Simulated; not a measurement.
# Rb on Ir(100): the work function

The potential energy of an electron, averaged over planes parallel to the surface, for a clean slab of Ir(100) and one with Rb on its upper face (PBEsol). Zero is each slab's Fermi level.

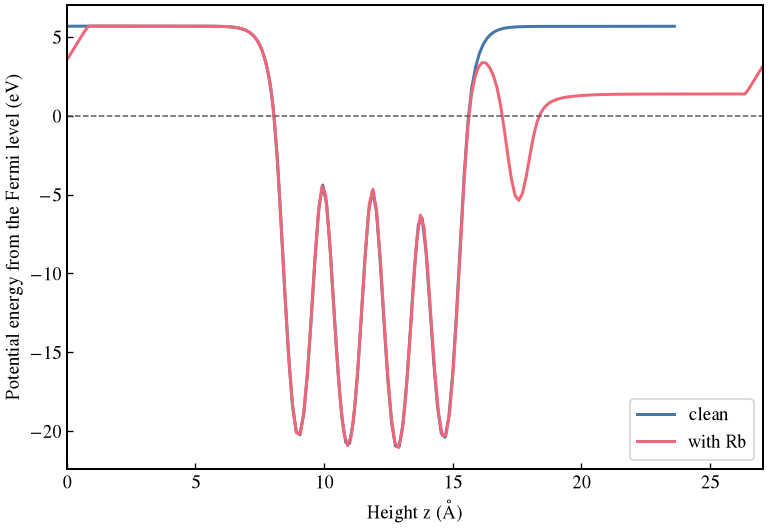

There is one Rb atom to 29.5 Å² of surface. Rb lowers the work function of the covered face from 5.67 to 1.38 eV; the bare lower face of the same slab stays at 5.68 eV. A drop means that the layer carries a dipole with its positive end outwards, of 0.70 e Å for each adsorbate. The slopes at the cell's edges are the counter-step of the dipole correction.

Unless a measurement is named, the values are calculated.

What the underlying runs cost (PBEsol, cutoff 420 eV), all on 4 threads of Intel Xeon Platinum 8223CL at 3.00GHz (Skylake/Cascade Lake), shared host:

| run | formula | atoms | k-mesh | wall time |
| --- | --- | --- | --- | --- |
| relaxation of atoms | Ir | 4 | 11×11×1 | 13 s |
| relaxation of atoms and DOS | RbIr16 | 17 | 6×6×1 | 6.5 min |
